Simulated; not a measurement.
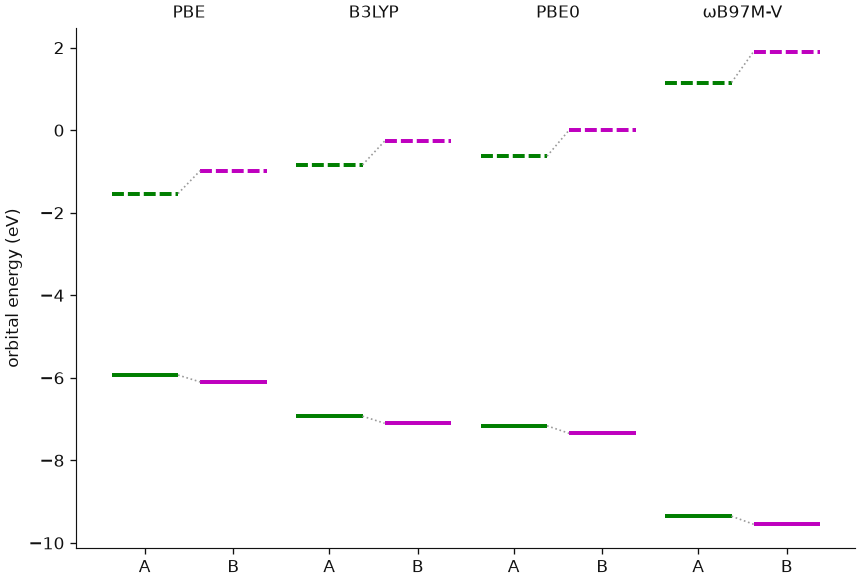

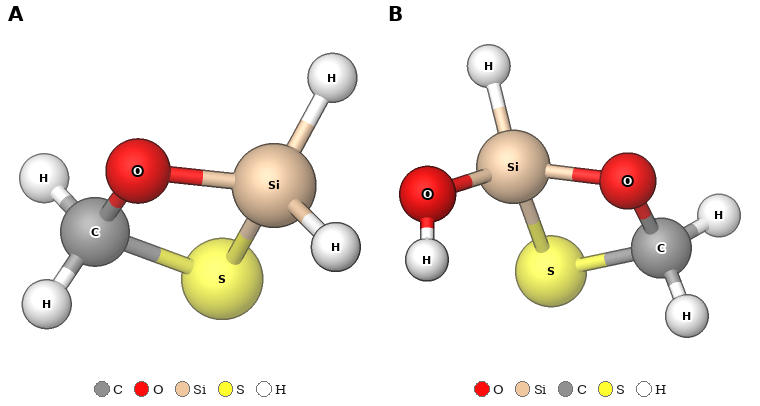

One change: A, CH₄OSSi (SMILES C1O[SiH2]S1), becomes B, CH₄O₂SSi (SMILES O[Si@H]1OCS1). H on Si is replaced by OH. HOMO (solid) and LUMO (dashed) computed in def2-TZVPP at PBE0-D4/def2-TZVP geometries, both minima by their frequencies, gas phase. Empty levels above zero depend strongly on the basis.

> What does the change do to HOMO and LUMO?

PBE: the HOMO falls by 0.17 eV, the LUMO rises by 0.55 eV, and the separation goes from 4.40 to 5.12 eV. B3LYP: the HOMO falls by 0.17 eV, the LUMO rises by 0.58 eV, and the separation goes from 6.09 to 6.84 eV. PBE0: the HOMO falls by 0.18 eV, the LUMO rises by 0.63 eV, and the separation goes from 6.53 to 7.35 eV. ωB97M-V: the HOMO falls by 0.20 eV, the LUMO rises by 0.75 eV, and the separation goes from 10.51 to 11.45 eV.

> Do the functionals agree on the effect?

They agree on the direction for both levels; the HOMO shift lies between −0.20 and −0.17 eV and the LUMO shift between 0.55 and 0.75 eV, while the separations themselves differ by up to 6.3 eV between functionals.
